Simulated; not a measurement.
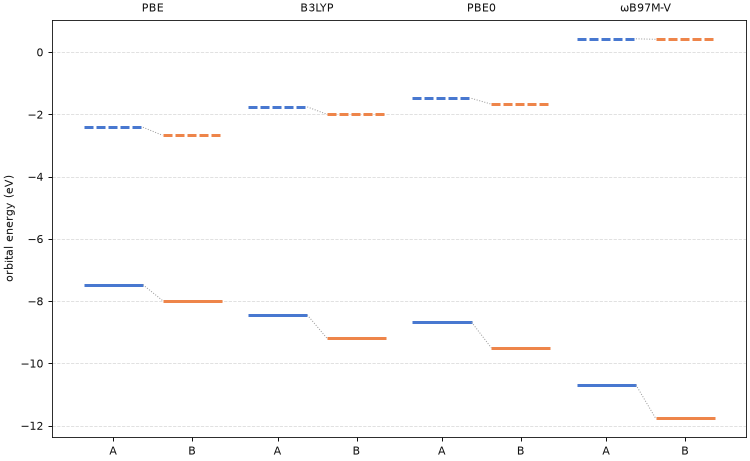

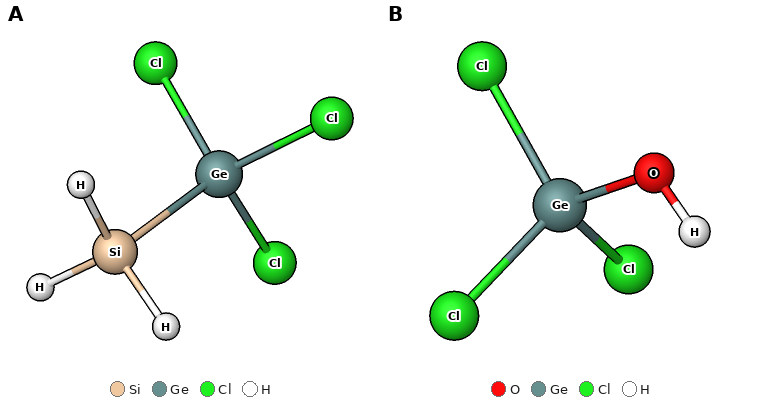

One change: A, GeSiH₃Cl₃ (SMILES [SiH3][Ge]([Cl])([Cl])[Cl]), becomes B, GeHOCl₃ (SMILES [OH][Ge]([Cl])([Cl])[Cl]). SiH₃ on Ge is replaced by OH. HOMO (solid) and LUMO (dashed) computed in def2-TZVPP at PBE0-D4/def2-TZVP geometries, both minima by their frequencies, gas phase. Empty levels above zero depend strongly on the basis.

**What does the change do to HOMO and LUMO?**

PBE: the HOMO falls by 0.51 eV, the LUMO falls by 0.26 eV, and the separation goes from 5.06 to 5.31 eV. B3LYP: the HOMO falls by 0.75 eV, the LUMO falls by 0.24 eV, and the separation goes from 6.68 to 7.19 eV. PBE0: the HOMO falls by 0.82 eV, the LUMO falls by 0.19 eV, and the separation goes from 7.19 to 7.83 eV. ωB97M-V: the HOMO falls by 1.07 eV, the LUMO falls by 0.02 eV, and the separation goes from 11.12 to 12.18 eV.

**Do the functionals agree on the effect?**

They agree on the direction for both levels; the HOMO shift lies between −1.07 and −0.51 eV and the LUMO shift between −0.26 and −0.02 eV, while the separations themselves differ by up to 6.9 eV between functionals.
